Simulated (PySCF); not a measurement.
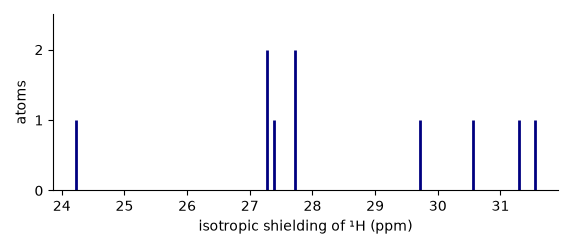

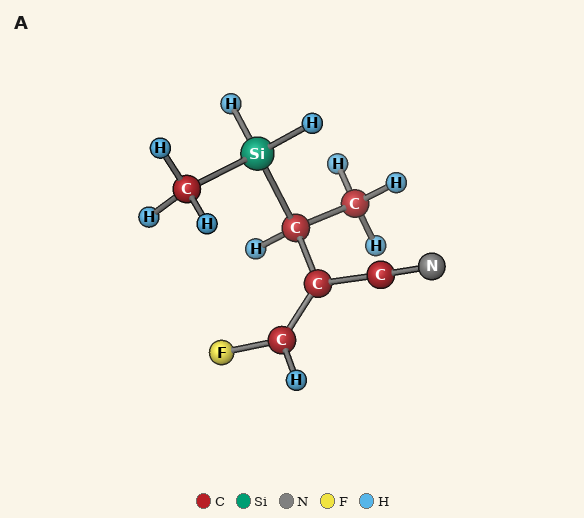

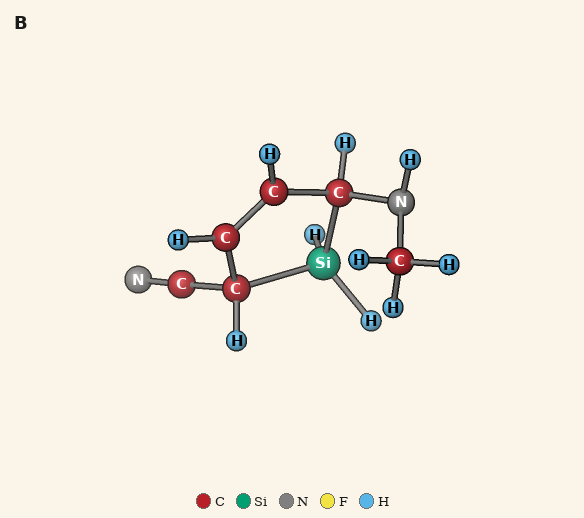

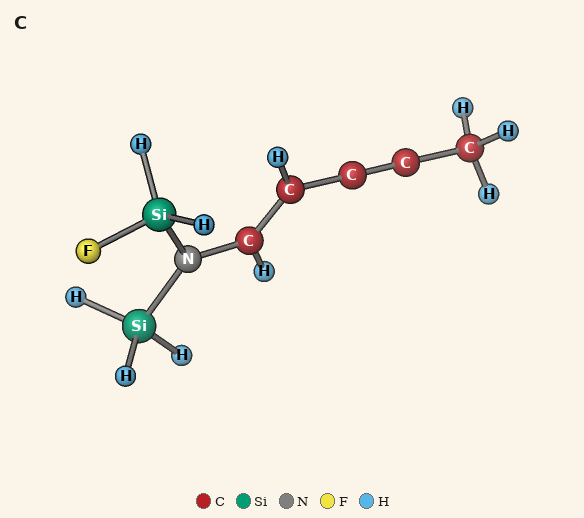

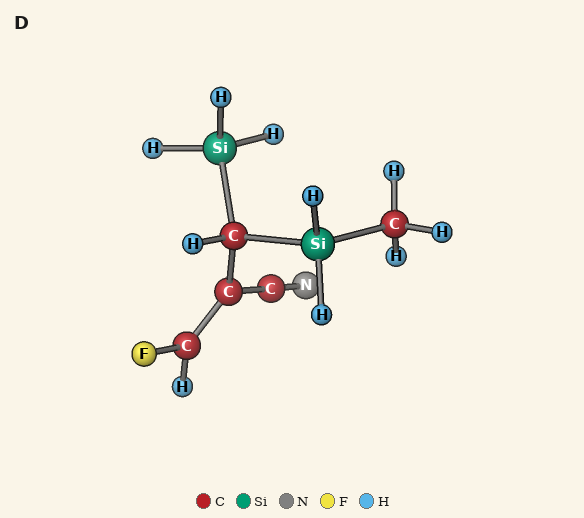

The sticks are computed shieldings of one of the molecules, for one fixed geometry (GFN2-xTB) with near-equal lines merged to their mean. Low shielding means a high chemical shift. Method: GIAO PBE0/pcSseg-1 NMR shielding, non-relativistic, gas phase (PySCF 2.14.0).

Match the spectrum to a structure.

Answer. D, `C[SiH2][C@@H]([SiH3])/C(C#N)=C\F`. Its 10 H atoms give lines at 24.23, 27.27 (2 atoms), 27.38, 27.72 (2 atoms), 29.71, 30.57, 31.29, 31.55 ppm.

The geometry is semi-empirical. Around Si such bond lengths and angles can be off by a tenth of an ångström or more and by several degrees, and values that hang on the shape move with them.

Timing: 4 timed runs behind this (PBE0/pcSseg-1 NMR shielding; inputs of 19 atoms) took 22 to 58 s of wall time each, on one thread of AMD EPYC 9R45 or Intel Xeon Platinum 8375C. The hosts were shared with other jobs.
